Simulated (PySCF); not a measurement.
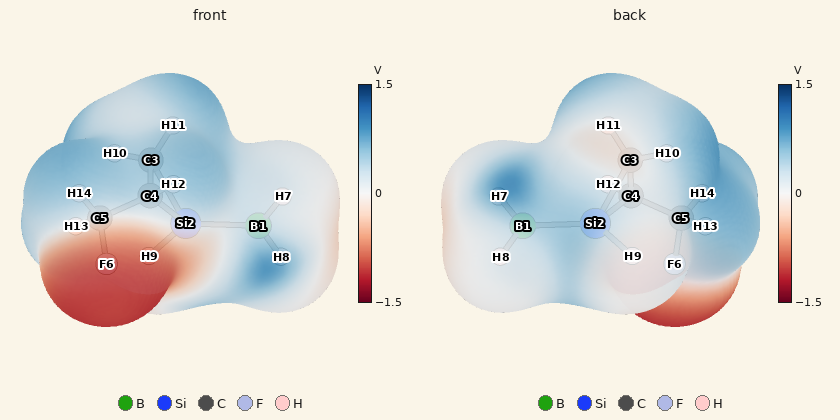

*C$_{3}$H$_{8}$BFSi. The electrostatic potential painted on the density surface at 0.001 e/bohr³, seen from the front and from behind; the colour scale runs from red (negative) to blue (positive).*

Geometry: GFN2-xTB.

Method: B3LYP/def2-SVPD, SCF density, gas phase (PySCF).

Input file:

```
{"job": {"kind": "uv", "xc": "B3LYP", "basis": "def2-SVPD", "nstates": 8, "ntriplets": 3}, "charge": 0, "multiplicity": 1}
B      2.664555     0.021565    -0.375525
Si     0.881805    -0.639781    -0.401062
C     -0.527244     0.433336    -1.147573
C     -0.524736     0.457684     0.349193
C     -1.667037    -0.195088     1.062571
F     -1.291950    -0.603790     2.327525
H      2.896642     1.169203    -0.386994
H      3.576150    -0.712256    -0.351592
H      0.381194    -2.020259    -0.395046
H     -1.363668    -0.066112    -1.613721
H     -0.280875     1.361753    -1.640211
H     -0.226076     1.393351     0.805462
H     -2.008273    -1.091868     0.536372
H     -2.511166     0.491790     1.208437
```

Launched as:

```sh
OMP_NUM_THREADS=1 python probes_run.py task.json out
```

Q: Describe the electrostatic potential map.

A: The most negative region (about −1.1 V) lies over F6, the most positive (about +0.9 V) over B1.

Q: How polar is the molecule by this calculation?

A: Its dipole moment is 2.06 D.

Run time: the TDDFT B3LYP/def2-SVPD run behind this (14 atoms in its input) took 30 s on one thread of Arm Neoverse V2, with a peak memory of 0.69 GiB. The host was shared with other jobs, which can slow a run.
